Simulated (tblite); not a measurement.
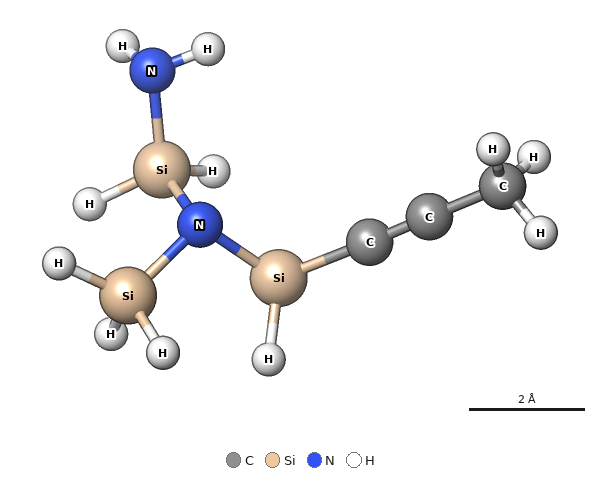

*The starting structure (ball-and-stick view, seen at a tilt).*

# C$_{3}$H$_{12}$N$_{2}$Si$_{3}$: geometry relaxation (part 1 of 2)

C$_{3}$H$_{12}$N$_{2}$Si$_{3}$, SMILES CC#C[SiH2]N([SiH3])[SiH2]N, computed with GFN2-xTB geometry optimisation, gas phase (tblite 0.8.0).

It belongs to a series of runs on one base structure; here: constitutional isomer.

The input
```
{"job": {"kind": "relax", "xc": "GFN2-xTB", "basis": "xTB"}, "charge": 0, "multiplicity": 1}
C      4.044700     1.585100     0.016800
C      2.850800     0.795700    -0.340400
C      1.881900     0.134800    -0.621200
Si     0.381500    -0.810100    -1.070100
N     -0.864000    -0.679800     0.228100
Si    -1.562100    -2.342400     0.370300
Si    -2.186300     0.337300    -0.468200
N     -2.629400     1.688500     0.627100
H      4.038700     1.840500     1.097600
H      4.981900     0.998700    -0.135100
H      4.134400     2.472700    -0.634600
H     -0.229700    -0.310400    -2.309700
H      0.724200    -2.254700    -1.221200
H     -2.608800    -2.438100     1.355600
H     -0.456600    -3.262000     0.608800
H     -2.096100    -2.674500    -0.961500
H     -1.763200     0.975900    -1.733600
H     -3.332600    -0.523100    -0.822100
H     -1.828600     2.360300     0.586300
H     -3.486000     2.116500     0.194800
```

The first line tells a small driver script what to run in tblite; the rest is the geometry in Å.

Hardware: 1 CPU thread, shared host.

Run as:
```bash
OMP_NUM_THREADS=1 python <driver script> task.json out
```

The program's output
```
step      E/eV     max force
  0    -640.84557    2.181
  1    -641.05418    1.621
  2    -641.13726    3.878
  3    -641.20974    2.515
  4    -641.27543    0.990
  5    -641.33191    0.445
  6    -641.41064    1.328
  7    -641.48827    1.269
  8    -641.59361    0.652
  9    -641.66675    0.545
 10    -641.72798    0.647
 11    -641.78840    0.663
 12    -641.82581    0.530
 13    -641.85479    0.333
 14    -641.87634    0.275
 15    -641.88943    0.275
 16    -641.90227    0.330
 17    -641.91480    0.284
 18    -641.92697    0.281
 19    -641.94135    0.334
 20    -641.95734    0.436
 21    -641.97253    0.374
 22    -641.98510    0.290
 23    -641.99490    0.243
 24    -642.00384    0.243
 25    -642.01437    0.268
 26    -642.02491    0.271
 27    -642.03394    0.295
 28    -642.04186    0.261
 29    -642.04903    0.213
 30    -642.05622    0.203
 31    -642.06389    0.211
 32    -642.06999    0.206
 33    -642.07334    0.172
 34    -642.07635    0.139
 35    -642.07909    0.097
 36    -642.08233    0.144
 37    -642.08620    0.150
 38    -642.08961    0.110
 39    -642.09192    0.089
 40    -642.09373    0.087
 41    -642.09588    0.108
 42    -642.09863    0.122
 43    -642.10162    0.119
 44    -642.10448    0.118
 45    -642.10731    0.143
 46    -642.11040    0.146
 47    -642.11386    0.134
 48    -642.11760    0.134
 49    -642.12153    0.164
 50    -642.12613    0.194
 51    -642.13153    0.259
 52    -642.13813    0.244
 53    -642.14297    0.152
 54    -642.14523    0.236
 55    -642.14707    0.114
 56    -642.14951    0.102
 57    -642.15344    0.140
 58    -642.15559    0.119
 59    -642.15765    0.102
 60    -642.15896    0.089
 61    -642.16059    0.116
 62    -642.16291    0.112
 63    -642.16565    0.110
 64    -642.16767    0.112
 65    -642.16874    0.143
 66    -642.16975    0.080
 67    -642.17075    0.090
 68    -642.17266    0.099
 69    -642.17363    0.119
 70    -642.17506    0.090
 71    -642.17582    0.051
 72    -642.17631    0.036
 73    -642.17666    0.066
 74    -642.17704    0.060
 75    -642.17747    0.048
 76    -642.17783    0.035
 77    -642.17807    0.031
 78    -642.17827    0.041
 79    -642.17852    0.039
 80    -642.17885    0.045
 81    -642.17917    0.039
 82    -642.17939    0.031
 83    -642.17957    0.036
 84    -642.17977    0.041
 85    -642.18002    0.041
 86    -642.18024    0.032
 87    -642.18041    0.031
 88    -642.18053    0.031
 89    -642.18067    0.032
 90    -642.18084    0.035
 91    -642.18102    0.027
 92    -642.18122    0.035
 93    -642.18148    0.040
 94    -642.18186    0.059
 95    -642.18235    0.072
 96    -642.18278    0.054
 97    -642.18299    0.026
 98    -642.18308    0.023
 99    -642.18316    0.025
100    -642.18325    0.026
101    -642.18337    0.026
102    -642.18349    0.028
103    -642.18359    0.030
104    -642.18370    0.035
105    -642.18380    0.018
106    -642.18389    0.023
107    -642.18393    0.022
108    -642.18397    0.014
109    -642.18402    0.015
110    -642.18410    0.017
111    -642.18416    0.012
112    -642.18419    0.011
113    -642.18422    0.010
114    -642.18425    0.011
115    -642.18429    0.013
116    -642.18432    0.013
117    -642.18435    0.013
118    -642.18438    0.013
119    -642.18443    0.016
120    -642.18447    0.016
121    -642.18452    0.017
122    -642.18455    0.017
123    -642.18459    0.015
124    -642.18462    0.014
125    -642.18466    0.014
126    -642.18470    0.014
127    -642.18473    0.018
128    -642.18478    0.021
129    -642.18486    0.023
130    -642.18496    0.026
131    -642.18508    0.023
132    -642.18520    0.025
133    -642.18531    0.027
134    -642.18543    0.027
135    -642.18556    0.029
136    -642.18573    0.030
137    -642.18594    0.038
138    -642.18623    0.046
139    -642.18660    0.071
140    -642.18701    0.082
141    -642.18760    0.084
142    -642.18828    0.109
143    -642.18964    0.123
144    -642.19037    0.112
145    -642.19129    0.121
146    -642.19185    0.186
147    -642.19302    0.096
148    -642.19375    0.053
149    -642.19520    0.089
150    -642.19584    0.081
151    -642.19719    0.079
152    -642.19914    0.179
153    -642.20085    0.161
154    -642.19744    0.265
155    -642.20365    0.142
156    -642.20479    0.055
157    -642.20668    0.113
158    -642.20751    0.074
159    -642.20828    0.053
160    -642.20866    0.080
161    -642.20910    0.088
162    -642.20969    0.099
163    -642.21034    0.091
164    -642.21110    0.065
165    -642.21161    0.049
166    -642.21216    0.047
167    -642.21261    0.043
168    -642.21290    0.038
169    -642.21333    0.055
170    -642.21366    0.067
171    -642.21416    0.060
172    -642.21441    0.050
173    -642.21468    0.049
174    -642.21487    0.038
175    -642.21499    0.022
176    -642.21513    0.025
177    -642.21523    0.027
178    -642.21532    0.018
179    -642.21540    0.024
180    -642.21545    0.014
181    -642.21548    0.010
182    -642.21550    0.013
183    -642.21552    0.012
184    -642.21554    0.009
```

Trajectory as extended XYZ (Å, eV, eV/Å), 11 of the 185 frames kept, from step=0 to step=184
```
20
Properties=species:S:1:pos:R:3:forces:R:3 step=0 energy=-640.84557
C     4.0447    1.5851    0.0168    0.2500  -0.5570  -0.0290
C     2.8508    0.7957   -0.3404    0.8510   0.5080   0.2800
C     1.8819    0.1348   -0.6212    0.2490   0.3500   0.1760
Si    0.3815   -0.8101   -1.0701   -0.2620  -0.5800   0.4710
N    -0.8640   -0.6798    0.2281   -1.1070  -0.6410  -1.7670
Si   -1.5621   -2.3424    0.3703    0.6270   0.7030  -0.1680
Si   -2.1863    0.3373   -0.4682    0.1370   0.5930   1.1370
N    -2.6294    1.6885    0.6271    0.2140  -0.1730  -1.5510
H     4.0387    1.8405    1.0976   -0.2400   0.0980  -0.7420
H     4.9819    0.9987   -0.1351   -0.7220   0.1360  -0.0390
H     4.1344    2.4727   -0.6346   -0.2520  -0.2890   0.5080
H    -0.2297   -0.3104   -2.3097    0.4810  -0.2050  -0.1210
H     0.7242   -2.2547   -1.2212    0.1050   0.5130  -0.0940
H    -2.6088   -2.4381    1.3556   -0.1520   0.1460   0.2630
H    -0.4566   -3.2620    0.6088   -0.0060   0.0060   0.2220
H    -2.0961   -2.6745   -0.9615   -0.0870  -0.2270   0.1220
H    -1.7632    0.9759   -1.7336   -0.1560  -0.0160   0.0860
H    -3.3326   -0.5231   -0.8221    0.0090   0.3860   0.1960
H    -1.8286    2.3603    0.5863   -1.2420  -0.5260   0.2270
H    -3.4860    2.1165    0.1948    1.3000  -0.2250   0.8240
20
Properties=species:S:1:pos:R:3:forces:R:3 step=18 energy=-641.92697
C     4.0320    1.5631    0.0298    0.0090   0.0900   0.0540
C     2.8160    0.8314   -0.2554   -0.0130  -0.0600  -0.0080
C     1.7901    0.2307   -0.4654    0.1340   0.1600   0.0360
Si    0.4724   -0.8321   -1.1988    0.0410  -0.0250  -0.0330
N    -1.0797   -0.8639   -0.3964   -0.1430   0.1370   0.1040
Si   -1.6221   -2.3670    0.2986   -0.0350  -0.0970   0.0620
Si   -2.2650    0.4058   -0.6480   -0.0550   0.0640  -0.1040
N    -2.5352    1.5928    0.5781    0.0740  -0.0830   0.1380
H     4.0465    1.8815    1.0712    0.0030  -0.0080   0.0570
H     4.9129    0.9467   -0.1602   -0.1200  -0.0420   0.0000
H     4.0895    2.4498   -0.6019   -0.0230   0.0020  -0.0270
H     0.3062   -0.3671   -2.5768   -0.0900   0.0610  -0.1140
H     1.0276   -2.1842   -1.2060   -0.0320  -0.1300   0.0280
H    -2.5277   -2.1513    1.4205   -0.0900   0.1480  -0.0040
H    -0.4771   -3.1107    0.8120    0.1470   0.0040  -0.0080
H    -2.2752   -3.1678   -0.7486   -0.0220   0.0310   0.0340
H    -1.8576    1.0141   -1.9199   -0.0280   0.0230  -0.0620
H    -3.6007   -0.1862   -0.6710   -0.0110  -0.1350  -0.1430
H    -1.8376    2.2539    0.8684    0.2760  -0.0500  -0.0050
H    -3.4204    2.0713    0.5376   -0.0210  -0.0900  -0.0040
20
Properties=species:S:1:pos:R:3:forces:R:3 step=37 energy=-642.08620
C     3.9578    1.5895    0.0874   -0.0430  -0.0310   0.0100
C     2.7316    0.8813   -0.2288    0.0020   0.0550  -0.0060
C     1.7093    0.2978   -0.4980    0.0720  -0.0010  -0.0560
Si    0.4522   -0.8137   -1.2853    0.0330  -0.0190   0.0060
N    -1.1293   -0.8759   -0.5647   -0.0380  -0.0350   0.0440
Si   -1.6384   -2.2569    0.3624   -0.0540  -0.1070   0.0490
Si   -2.3147    0.3759   -0.8186   -0.0240   0.0850  -0.0500
N    -2.3387    1.3453    0.6047   -0.0190   0.0220   0.0350
H     3.9824    1.8896    1.1374   -0.0370  -0.0210  -0.0910
H     4.8032    0.9257   -0.1101   -0.0350   0.0740   0.0360
H     4.0540    2.4774   -0.5435   -0.0360  -0.0860   0.0870
H     0.2842   -0.3635   -2.6671    0.0040   0.0500  -0.1070
H     0.9958   -2.1711   -1.2177    0.0390  -0.0490  -0.0300
H    -2.5305   -1.8245    1.4391    0.0200  -0.0140  -0.0360
H    -0.4479   -2.8935    0.9299   -0.0200   0.0080  -0.0170
H    -2.3389   -3.2001   -0.5349    0.0640   0.0940   0.0980
H    -1.9528    1.0921   -2.0525    0.0000  -0.0520   0.0490
H    -3.6484   -0.2199   -0.9279    0.0470   0.0490   0.0060
H    -1.4948    1.8312    0.8645   -0.0070  -0.0340   0.0230
H    -3.1412    1.9239    0.7917    0.0320   0.0110  -0.0490
20
Properties=species:S:1:pos:R:3:forces:R:3 step=55 energy=-642.14707
C     3.7994    1.6061    0.1648   -0.0860  -0.0100  -0.0200
C     2.6672    0.8479   -0.3349    0.0150  -0.0290   0.0100
C     1.7241    0.2122   -0.7390    0.0080  -0.0550   0.0110
Si    0.4304   -0.8950   -1.4818    0.0000   0.0340   0.0580
N    -1.0770   -0.9011   -0.5977   -0.0320  -0.0090  -0.0560
Si   -1.5843   -2.1880    0.4559    0.0160  -0.0260   0.0220
Si   -2.2368    0.3793   -0.8313    0.0100   0.0820  -0.0540
N    -2.2461    1.2865    0.6304   -0.0780   0.0110   0.0010
H     3.6522    1.8445    1.2195    0.0300  -0.0250  -0.0330
H     4.7159    1.0211    0.0532   -0.1020   0.0460   0.0220
H     3.9059    2.5379   -0.3933   -0.0130  -0.0480   0.0070
H     0.1656   -0.4027   -2.8394    0.0030  -0.0170  -0.0080
H     0.9454   -2.2662   -1.5019    0.0000  -0.0180   0.0300
H    -2.4513   -1.6543    1.5043    0.0290   0.0200   0.0210
H    -0.3898   -2.7860    1.0499    0.0390  -0.0240  -0.0270
H    -2.3486   -3.1801   -0.3151    0.0570  -0.0050  -0.0180
H    -1.8266    1.0899   -2.0468    0.0150   0.0650  -0.0060
H    -3.6059   -0.1155   -1.0047    0.0660  -0.0300   0.0470
H    -1.3761    1.5005    1.0888    0.0560  -0.0270  -0.0370
H    -2.8687    2.0734    0.6870   -0.0330   0.0650   0.0300
20
Properties=species:S:1:pos:R:3:forces:R:3 step=74 energy=-642.17704
C     3.6385    1.5917    0.2103   -0.0020   0.0020   0.0130
C     2.5856    0.7719   -0.3495   -0.0120   0.0180   0.0030
C     1.7082    0.0923   -0.8200    0.0040   0.0020   0.0030
Si    0.3997   -0.9734   -1.5775    0.0130   0.0060  -0.0080
N    -1.0731   -0.8889   -0.6468   -0.0270  -0.0230  -0.0070
Si   -1.4951   -2.1433    0.4827    0.0040   0.0400  -0.0040
Si   -2.1869    0.4391   -0.8489    0.0110  -0.0170   0.0150
N    -2.2000    1.3140    0.6351    0.0410   0.0100   0.0420
H     3.4288    1.8114    1.2571    0.0010  -0.0050   0.0030
H     4.5905    1.0647    0.1436    0.0030   0.0140   0.0030
H     3.7132    2.5305   -0.3389    0.0040  -0.0100  -0.0020
H     0.1339   -0.4850   -2.9348   -0.0120  -0.0150  -0.0080
H     0.8662   -2.3621   -1.5822   -0.0140  -0.0120  -0.0050
H    -2.2985   -1.5612    1.5537   -0.0020  -0.0140   0.0210
H    -0.2568   -2.7067    1.0260   -0.0030   0.0050  -0.0120
H    -2.2602   -3.1853   -0.2151    0.0090  -0.0060  -0.0040
H    -1.7465    1.2152   -2.0123    0.0170  -0.0110  -0.0240
H    -3.5445   -0.0749   -1.0428    0.0020   0.0230  -0.0010
H    -1.3435    1.3544    1.1657   -0.0230   0.0030  -0.0370
H    -2.6647    2.2063    0.6624   -0.0140  -0.0100   0.0090
```

The GFN2-xTB geometry optimisation behind this (20 atoms in its input) needed 9.9 s of wall time on one thread of Intel Xeon at 2.5 GHz, with a peak memory of 0.18 GiB. The machine was shared with other jobs, which can slow a run.
